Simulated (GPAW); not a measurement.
# SrBr₂: electron bands

A single layer of SrBr₂ with a hexagonal cell, 3.1 Å from its lowest to its highest nuclei, a = 4.441 Å in the plane. The plot shows bands taken from an LDA calculation by GPAW (a plane-wave cutoff of 450 eV). Dots are the computed points. Zero is the top of the valence band.

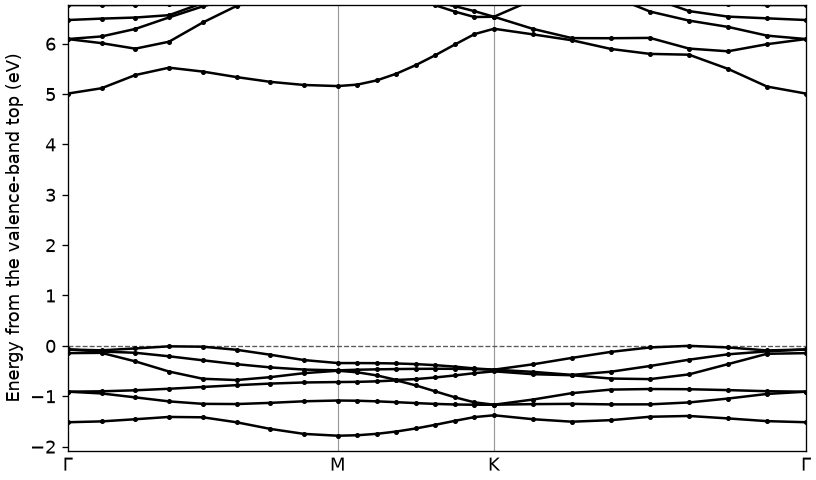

On the lines shown, the highest filled state is between Γ and K (about 37 % of the way from Γ), the lowest empty one at Γ. The gap between them is 5.01 eV and indirect; the smallest vertical gap is 5.08 eV, at Γ. Another maximum, between Γ and M (about 37 % of the way from Γ), lies only 10 meV lower. The uppermost set of filled bands, five in number, spans 1.2 eV on these lines. A gap of 0.2 eV parts them from the next set. LDA as a rule gives too small a gap, so the measured one is probably larger. The run leaves out spin–orbit coupling, which splits some of these bands by up to a few tenths of an eV.

Wall times in the study that this comes from, which may hold more runs than are used here (GPAW, LDA, SrBr2, 3 atoms, cutoff 450 eV), all on 8 MPI ranks of Arm Neoverse V1, shared host:

| run | k-mesh | wall time |
| --- | --- | --- |
| SCF | 9×9×1 | 8 s |
| bands | – | 12 s |

Each time is that of one step. Some steps read the files of earlier runs, which need not all be listed here.
